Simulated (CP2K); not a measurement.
# C 1s spectrum of norbornadiene

The C K edge of one free molecule of norbornadiene (C₇H₈), computed by linear-response time-dependent DFT in CP2K (PBE with 45 % exact exchange, aug-cc-pVDZ basis) at a relaxed geometry; the core level is corrected by the GW2X method. Each line is drawn as a Gaussian of 0.5 eV full width. Dashed lines mark the ionisation thresholds.

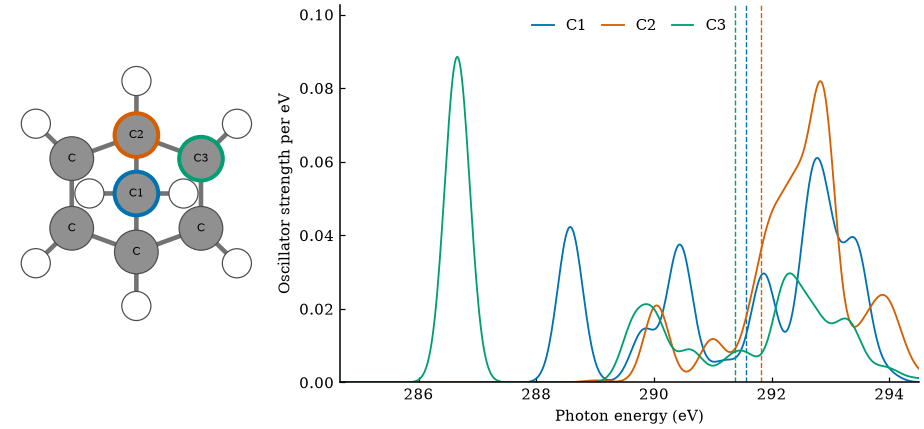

The first maxima lie at 286.7 eV for C3 (bonded to two C and H), 288.6 eV for C1 (bonded to two C and two H) and 290.0 eV for C2 (bonded to three C and H). The level of C2 is the deepest: its ionisation energy, 291.8 eV, exceeds that of C3 by 0.4 eV. C2 and C3 stand for several atoms each with the same bonds; the curves are for one atom. C 1s lines computed in this way lie anywhere from about right to 2.5 eV too high, depending on the molecule; vibrations are left out. Above the threshold the continuum is cut into single lines by the finite basis, so their positions mean little.

Measured cost: 74 s on 4 threads of Intel Xeon Platinum 8259CL at 2.50GHz (Skylake/Cascade Lake), shared host (CP2K, core-level spectrum, PBEh(45%), all-electron, C7H8, 15 atoms, basis aug-cc-pVDZ).
